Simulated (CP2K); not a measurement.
**BLYP-D3(BJ)/DZVP-MOLOPT-SR-GTH (core potential) run of BSiH5 (boranylsilane)**

Aim: the energy change on altering one bond length of BSiH5 (boranylsilane) at BLYP-D3(BJ)/DZVP-MOLOPT-SR-GTH (core potential), from 2 runs. 

The calculation is run with CP2K 2026.2.

2 further runs of the same task are left out: 2 set aside as unsound or not needed. Runs told in other sessions of the task aren't counted.

## Step 1: The molecule

BSiH5 has 7 atoms, charge 0, and is taken as a singlet. SMILES: `B[SiH3]`. The coordinates come from a PBE0-D4/def2-TZVP relaxation.

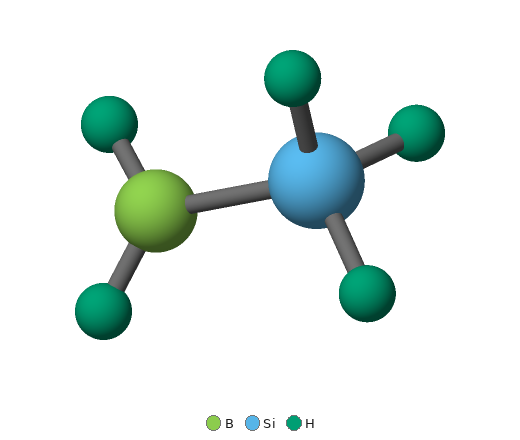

The structure, seen from a chosen angle (boron green, silicon blue, hydrogen teal).

## Step 2: The energy at BLYP-D3(BJ)/DZVP-MOLOPT-SR-GTH (core potential)

Contents of mol.inp:

```
&GLOBAL
    PROJECT mol
    RUN_TYPE ENERGY
    PRINT_LEVEL MEDIUM
&END GLOBAL

&FORCE_EVAL
    METHOD QS
    &DFT
        BASIS_SET_FILE_NAME BASIS_MOLOPT
        POTENTIAL_FILE_NAME GTH_POTENTIALS
        &QS
            METHOD GPW
            EPS_DEFAULT 1.0E-10
        &END QS
        &MGRID
            CUTOFF 400
            REL_CUTOFF 50
            NGRIDS 4
        &END MGRID
        # cluster boundary conditions
        &POISSON
            PERIODIC NONE
            POISSON_SOLVER MULTIPOLE
        &END POISSON
        &SCF
            SCF_GUESS ATOMIC
            EPS_SCF 1.0E-06
            MAX_SCF 80
            ADDED_MOS 5
            &DIAGONALIZATION
                ALGORITHM STANDARD
            &END DIAGONALIZATION
            &MIXING
                METHOD PULAY_MIXING
                ALPHA 0.4
                NBUFFER 8
            &END MIXING
        &END SCF
        &XC
            &XC_FUNCTIONAL BLYP
            &END XC_FUNCTIONAL
            &VDW_POTENTIAL
                POTENTIAL_TYPE PAIR_POTENTIAL
                &PAIR_POTENTIAL
                    TYPE DFTD3(BJ)
                    PARAMETER_FILE_NAME dftd3.dat
                    REFERENCE_FUNCTIONAL BLYP
                    R_CUTOFF 15
                &END PAIR_POTENTIAL
            &END VDW_POTENTIAL
        &END XC
        # extra output
        &PRINT
            &MOMENTS
                PERIODIC F
                REFERENCE COM
                MAX_MOMENT 1
            &END MOMENTS
            &MO ON
                ENERGIES T
                OCCUPATION_NUMBERS T
                NDIGITS 6
                &EACH
                    QS_SCF 0
                &END EACH
                ADD_LAST NUMERIC
            &END MO
            &HIRSHFELD OFF
            &END HIRSHFELD
        &END PRINT
    &END DFT
    # structure
    &SUBSYS
        # box in angstrom
        &CELL
            ABC 9.6 10.4 9.4
            PERIODIC NONE
        &END CELL
        &COORD
            B     -0.043200    -1.189000     0.204300
            Si     0.089100     0.785300    -0.148500
            H     -1.126000    -1.690600     0.290100
            H      0.906400    -1.902500     0.335400
            H     -0.616000     1.093400    -1.427200
            H     -0.623600     1.516700     0.939600
            H      1.474500     1.318800    -0.239500
        &END COORD
        &TOPOLOGY
            &CENTER_COORDINATES
            &END CENTER_COORDINATES
        &END TOPOLOGY
        &KIND B
            BASIS_SET DZVP-MOLOPT-SR-GTH-q3
            POTENTIAL GTH-BLYP-q3
        &END KIND
        &KIND Si
            BASIS_SET DZVP-MOLOPT-SR-GTH-q4
            POTENTIAL GTH-BLYP-q4
        &END KIND
        &KIND H
            BASIS_SET DZVP-MOLOPT-SR-GTH-q1
            POTENTIAL GTH-BLYP-q1
        &END KIND
    &END SUBSYS
&END FORCE_EVAL
```

Launch:

```
$ OMP_NUM_THREADS=1 cp2k.psmp -i mol.inp -o mol.out
```

Standard output, shortened:

```text
CP2K| version string:                                       CP2K version 2026.2
[...]
 GLOBAL| Method name                                                        CP2K
[...]
 GLOBAL| Run type                                                         ENERGY
[...]
 DFT| Spin restricted Kohn-Sham (RKS) calculation                            RKS
 DFT| Multiplicity                                                             1
[...]
 DFT| Charge                                                                   0
[...]
 FUNCTIONAL| BECKE88:
 FUNCTIONAL| LYP:
[...]
 QS| Method:                                                                 GPW
[...]
 QS| Density cutoff [a.u.]:                                                200.0
[...]
 QS| Relative density cutoff [a.u.]:                                        25.0
[...]
                             - Atoms:                                          7
[...]
                             - Spherical basis functions:                     51
[...]
 Number of electrons:                                                         12
[...]
     1 NoMix/Diag. 0.40E+00    1.0     1.27773637        -8.8504416536 -8.85E+00
[...]
    13 Pulay/Diag. 0.40E+00    1.2     0.00000092        -9.6070030152  1.02E-06
  *** SCF run converged in    13 steps ***
[...]
  Overlap energy of the core charge distribution:               0.00000385363608
  Self energy of the core charge distribution:                -23.29720941698767
  Core Hamiltonian energy:                                      6.61772758026621
  Hartree energy:                                              11.01862314488761
  Exchange-correlation energy:                                 -3.93847041584378
  Dispersion energy:                                           -0.00767776116864
  Total energy:                                                -9.60700301521018
[...]
                     Mulliken Population Analysis
 #  Atom  Element  Kind  Atomic population                           Net charge
       1     B        1          3.090954                             -0.090954
       2     Si       2          4.151174                             -0.151174
       3     H        3          0.937260                              0.062740
       4     H        3          0.937640                              0.062360
       5     H        3          0.959618                              0.040382
       6     H        3          0.959687                              0.040313
       7     H        3          0.963668                              0.036332
 # Total charge                             12.000000                 -0.000000
[...]
  Dipole moment [Debye]
    X=  0.4071023E-02 Y= -0.2736440E+00 Z=  0.4705064E-01  Total=      0.2776894
 ENERGY| Total FORCE_EVAL ( QS ) energy [hartree]             -9.607003015210180
[...]
```

Run time: 18 s. Hardware: 1 thread of Intel Xeon 6975P-C (Granite Rapids), shared host; peak memory 1.3 GiB.

## Step 3: The distorted shape

Contents of molecule.inp:

```
&GLOBAL
    PROJECT_NAME molecule
    RUN_TYPE ENERGY
    PRINT_LEVEL MEDIUM
&END GLOBAL

&FORCE_EVAL
    METHOD QS
    &DFT
        BASIS_SET_FILE_NAME BASIS_MOLOPT
        POTENTIAL_FILE_NAME GTH_POTENTIALS
        &QS
            METHOD GPW
            EPS_DEFAULT 1.0E-10
        &END QS
        ! plane-wave cutoff in Ry
        &MGRID
            CUTOFF 400
            REL_CUTOFF 50
            NGRIDS 4
        &END MGRID
        ! no periodic images
        &POISSON
            PERIODIC NONE
            POISSON_SOLVER MULTIPOLE
        &END POISSON
        &SCF
            SCF_GUESS ATOMIC
            EPS_SCF 1.0E-06
            MAX_SCF 50
            &OT
                MINIMIZER CG
                PRECONDITIONER FULL_ALL
            &END OT
            &OUTER_SCF
                EPS_SCF 1.0E-06
                MAX_SCF 10
            &END OUTER_SCF
        &END SCF
        &XC
            &XC_FUNCTIONAL BLYP
            &END XC_FUNCTIONAL
            &VDW_POTENTIAL
                POTENTIAL_TYPE PAIR_POTENTIAL
                &PAIR_POTENTIAL
                    TYPE DFTD3(BJ)
                    PARAMETER_FILE_NAME dftd3.dat
                    REFERENCE_FUNCTIONAL BLYP
                    R_CUTOFF 15
                &END PAIR_POTENTIAL
            &END VDW_POTENTIAL
        &END XC
        &PRINT
            &MOMENTS
                PERIODIC F
                REFERENCE COM
                MAX_MOMENT 1
            &END MOMENTS
            &MO_CUBES
                NLUMO 5
                NHOMO -1
                WRITE_CUBE F
            &END MO_CUBES
            &HIRSHFELD OFF
            &END HIRSHFELD
        &END PRINT
    &END DFT
    &SUBSYS
        ! box in angstrom
        &CELL
            ABC 9.8 10.4 9.4
            PERIODIC NONE
        &END CELL
        &COORD
            B     -0.251045    -1.269038     0.217952
            Si    -0.118745     0.705262    -0.134848
            H     -1.333845    -1.770638     0.303752
            H      0.698555    -1.982538     0.349052
            H     -0.823845     1.013362    -1.413548
            H     -0.831445     1.436662     0.953252
            H      1.474500     1.318800    -0.239500
        &END COORD
        &TOPOLOGY
            &CENTER_COORDINATES
            &END CENTER_COORDINATES
        &END TOPOLOGY
        &KIND B
            BASIS_SET DZVP-MOLOPT-SR-GTH-q3
            POTENTIAL GTH-BLYP-q3
        &END KIND
        &KIND Si
            BASIS_SET DZVP-MOLOPT-SR-GTH-q4
            POTENTIAL GTH-BLYP-q4
        &END KIND
        &KIND H
            BASIS_SET DZVP-MOLOPT-SR-GTH-q1
            POTENTIAL GTH-BLYP-q1
        &END KIND
    &END SUBSYS
&END FORCE_EVAL
```

Launch:

```
$ OMP_NUM_THREADS=1 cp2k.psmp molecule.inp > molecule.out
```

Standard output, shortened:

```text
CP2K| version string:                                       CP2K version 2026.2
[...]
 GLOBAL| Method name                                                        CP2K
[...]
 GLOBAL| Run type                                                         ENERGY
[...]
 DFT| Spin restricted Kohn-Sham (RKS) calculation                            RKS
 DFT| Multiplicity                                                             1
[...]
 DFT| Charge                                                                   0
[...]
 FUNCTIONAL| BECKE88:
 FUNCTIONAL| LYP:
[...]
 QS| Method:                                                                 GPW
[...]
 QS| Density cutoff [a.u.]:                                                200.0
[...]
 QS| Relative density cutoff [a.u.]:                                        25.0
[...]
                             - Atoms:                                          7
[...]
                             - Spherical basis functions:                     51
[...]
 Number of electrons:                                                         12
[...]
     1 OT CG       0.15E+00    1.0     0.16688536        -8.9642158606 -8.96E+00
[...]
    17 OT CG       0.76E-01    1.0     0.00000052        -9.5937119033 -1.85E-11
  *** SCF run converged in    17 steps ***
[...]
  Overlap energy of the core charge distribution:               0.00000384505477
  Self energy of the core charge distribution:                -23.29720941698767
  Core Hamiltonian energy:                                      6.52440493082441
  Hartree energy:                                              11.08566059559080
  Exchange-correlation energy:                                 -3.89877604897283
  Dispersion energy:                                           -0.00779580877698
  Total energy:                                                -9.59371190326749
[...]
  Dipole moment [Debye]
    X= -0.1150350E+00 Y= -0.3730866E+00 Z=  0.6461494E-01  Total=      0.3957294
[...]
 HOMO - LUMO gap [eV] :    3.940086
 ENERGY| Total FORCE_EVAL ( QS ) energy [hartree]             -9.593711903267492
[...]
```

Run time: 30 s. Hardware: 1 thread of Intel Xeon 6975P-C (Granite Rapids), shared host; peak memory 0.83 GiB.

## Step 4: What came out

At BLYP-D3(BJ)/DZVP-MOLOPT-SR-GTH (core potential):

| quantity | value |
| --- | --- |
| first shape: total energy | -9.60700 Eh |
| first shape: dipole moment | 0.28 D |
| first shape: HOMO energy | -7.05 eV |
| first shape: LUMO energy | -3.07 eV |
| first shape: HOMO–LUMO gap | 3.98 eV |
| first shape: dispersion energy | -20.16 kJ/mol |
| distorted shape: total energy | -9.59371 Eh |
| distorted shape: dipole moment | 0.40 D |
| distorted shape: HOMO energy | -7.05 eV |
| distorted shape: LUMO energy | -3.11 eV |
| distorted shape: HOMO–LUMO gap | 3.94 eV |
| distorted shape: dispersion energy | -20.47 kJ/mol |
| energy change with the Si2–H7 bond stretched from 1.487 to 1.711 Å | 0.362 eV |

What this shows: With the Si2–H7 bond stretched from 1.487 to 1.711 Å the energy rises by 0.36 eV (8.3 kcal/mol). The first shape isn't relaxed at this level, so the change isn't measured from a minimum.
